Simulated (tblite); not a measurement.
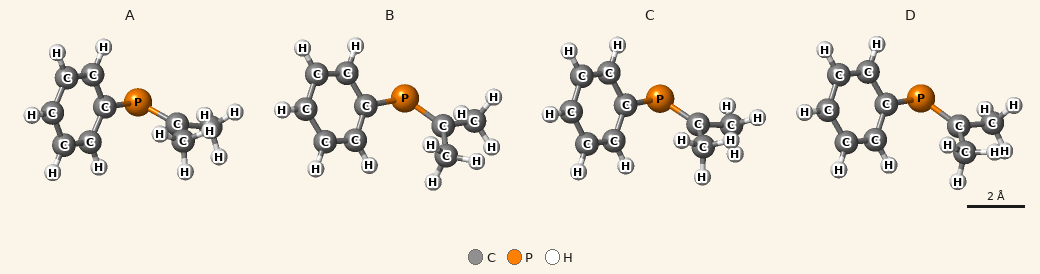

4 geometries from one relaxation of C9H11P, in shuffled order. The picture is a ball-and-stick view, seen at a tilt.

All numbers below come from tblite, GFN2-xTB geometry optimisation, gas phase. 

### Put them in the order of the run, from the start to the converged end.

B, D, C, A. They are steps 0, 28, 52, 110, at +0.527 eV, +0.079 eV, +0.019 eV relative to the last. After 110 geometry steps the energy has fallen by 0.527 eV. An H atom moves most after the best rigid fit: 1.19 Å. Largest moves by element: H 1.19 Å, C 0.58 Å, P 0.54 Å. Some distances before and after: C–H 1.133 → 1.092 Å, C–C 1.463 → 1.499 Å, C–C 1.364 → 1.392 Å, C–H 1.058 → 1.081 Å. Bond angles that change, for instance: C–P–C 117.1° → 102.5°, C–C–H 106.2° → 112.3°, H–C–H 113.4° → 108.4°. Groups turn about C–C by about 35°, C–P by about 30°, C–C by about 25°. Cost: 0.94 s on 1 thread of Arm Neoverse V1, on a shared host.
